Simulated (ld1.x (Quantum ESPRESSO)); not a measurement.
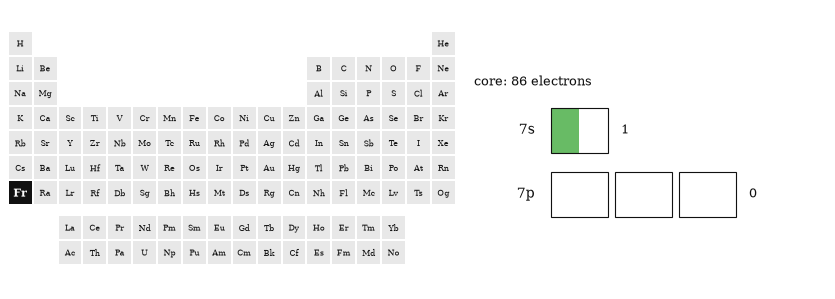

*Left, the place of francium in the periodic table; right, the valence shells of the reference configuration: a box for each of the 2l + 1 orbitals, shaded by the share of the shell that is filled, with the electron count at the right. The shells are those of the unaltered input.*

# Run report: Fr, pseudopotential generation

- system: francium (Fr, Z = 87), core [Rn], reference valence 7s1 7p0, valence charge 1. (This line and the method describe the unaltered input from which the odd one was made.)
- method: TM potential, PBEsol, scalar-relativistic, made with ld1.x (Quantum ESPRESSO) 7.5

**The input**
```
 &input
   title='Fr', zed=87., rel=1, dft='XALPHA', iswitch=3,
   config='[Rn] 6d-2 7s1 7p0',
   nld=3, rlderiv=4.55, eminld=-2.0, emaxld=5.0, deld=0.02
 /
 &inputp
   pseudotype=2, tm=.true., lloc=1,
   nlcc=.true., rcore=3.05,
   file_pseudopw='Fr.UPF', file_wfcaegen='ae.wfc', file_wfcncgen='nc.wfc', file_beta='beta', file_chi='chi'
 /
3
7S  1  0   1.00   0.00  4.20  4.20  0.0
6D  3  2  -2.00   0.50  3.85  3.85  0.0
7P  2  1   0.00   0.00  3.45  3.45  0.0
 &test
   configts(1)='7s1 7p0'
 /
```

Hardware: 1 CPU thread, shared host.

Launched with:
```bash
ld1.x < Fr.in > Fr.out
```

**Output**
```
     Program LD1 v.7.5

 %%%%%%%%%%%%%%%%%%%%%%%%%%%%%%%%%%%%%%%%%%%%%%%%%%%%%%%%%%%%%%%%%%%%%%%%%%%%%%
     Error in routine set_dft_from_name (1):
     XALPHA: unrecognized dft
 %%%%%%%%%%%%%%%%%%%%%%%%%%%%%%%%%%%%%%%%%%%%%%%%%%%%%%%%%%%%%%%%%%%%%%%%%%%%%%

     stopping ...
```

**What the run reported**

```
quantity                   value
 outcome  refused by the program
```

**What went wrong**

The input is odd on purpose: functional typed as XALPHA. The generator stopped with the message “set_dft_from_name: XALPHA: unrecognized dft”.

The run behind this lasted 0.01 s of wall time on one thread (processor not recorded).
